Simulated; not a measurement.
**What do other settings change for random alloy of the tetragonal HfO2 with Si on Hf sites line, x = 0.0312 (96 atoms)?**

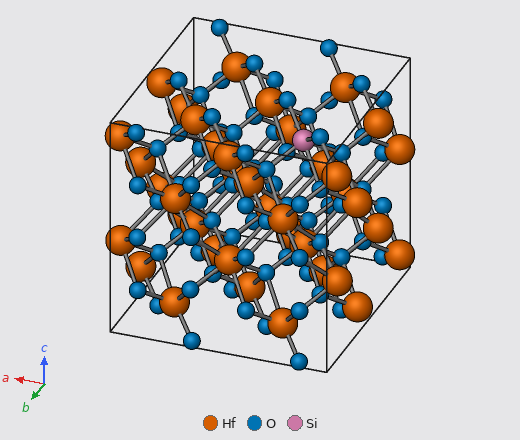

The cell (hafnium orange, oxygen blue, silicon pink). Some periodic images of atoms are drawn too.

The cell holds 96 atoms: 31 Hf, 64 O and 1 Si. Its edges and angles: a = 10.132 Å, b = 10.132 Å, c = 10.437 Å, α = 90.0°, β = 90.0°, γ = 90.0°. It derives from HfO2 (tetragonal HfO2 with Si on Hf sites) and SiO2, repeated 2×2×2. Tetragonal HfO2 with Si on Hf sites: 96 atoms, 1 of 32 Hf sites given to Si at random, cell and internal coordinates interpolated linearly between the end members (Vegard's rule); not relaxed, displaced by a Gaussian of 0.02 Å. Lattice constants are starting values near those of PBE.

Geometry: as built.

Reference run: Kohn-Sham DFT, PBE, PAW (set soft_2), plane waves, cutoff 420 eV, Γ point, gaussian smearing of 0.05 eV.

| Item | Value |
| --- | --- |
| r.m.s. force component | 0.5161 eV/Å |
| pressure | 2.238 GPa |
| gap (highest filled to lowest empty level) | 2.432 eV |
| SCF cycles | 10 |
| time | 42 s on 4 threads of Arm Neoverse V2, shared host |

**Question.** The same geometry is run again with each of these changes. How far do the results move, and how long does each run take?
- functional HSE06
- functional r2SCAN (500 eV)
- functional LDA
- functional PBE0
- functional PBEsol
- functional B3LYP
- basis.ecutwfc = "550 eV", scf.occupations.method = "methfessel_paxton" and scf.occupations.width = 0.005

Differences are against the plane-wave reference (Kohn-Sham DFT, PBE, PAW (set soft_2), plane waves), whose r.m.s. force component is 0.516 eV/Å. Energies are set beside the reference only for runs with its functional, potentials and electron count. Times are for 4 threads of Arm Neoverse V2, shared host. The reference's time includes grids, which some other runs skip.

```tsv
run	Δ force, r.m.s. (meV/Å)	share of r.m.s. force (%)	Δ energy (meV/atom)	Δ pressure (GPa)	Δ gap (eV)	cycles	time	host memory (GiB)
reference	-	-	-	-	-	10	42 s	2.1
functional HSE06	54.6	10.6	-	-6.19	1.41	20	12 min	5.7
functional r2SCAN (500 eV)	45.2	8.77	-	-5.92	0.502	10	71 s	3.8
functional LDA	67.1	13.0	-	-14.0	-0.0861	10	40 s	2.0
functional PBE0	56.2	10.9	-	-6.11	2.16	24	13 min	5.7
functional PBEsol	31.2	6.05	-	-7.66	-0.0226	10	40 s	2.1
functional B3LYP	57.8	11.2	-	0.0074	1.69	22	12 min	5.7
basis.ecutwfc = "550 eV", scf.occupations.method = "methfessel_paxton" and scf.occupations.width = 0.005	0.533	0.103	-4.45	6.0e-4	6.0e-4	10	52 s	2.9
```

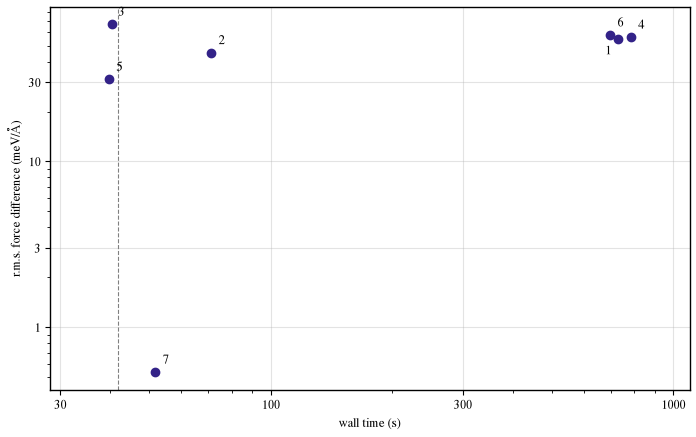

Force difference from the reference against wall time; the dashed line marks the reference's time. Points: 1 functional HSE06; 2 functional r2SCAN (500 eV); 3 functional LDA; 4 functional PBE0; 5 functional PBEsol; 6 functional B3LYP; 7 basis.ecutwfc = "550 eV", scf.occupations.method = "methfessel_paxton" and scf.occupations.width = 0.005.

Among the changes of functional, dispersion, potentials or spin set against this reference, functional LDA moves the forces most, by 67 meV/Å r.m.s. (13 %). The setting basis.ecutwfc = "550 eV", scf.occupations.method = "methfessel_paxton" and scf.occupations.width = 0.005 changes forces by 0.53 meV/Å r.m.s. The gap changes by +1.41 eV with HSE06. 

[Logs are printed without paths, hosts, clocks, repeated set-up lines and the standing remarks that a program may print on its own settings, such as how far it seeks lower states.]

[Hosts, paths, dates, database ids (printed as entryN), source tags and the programs' standing remarks are cut or masked in the printed files.]
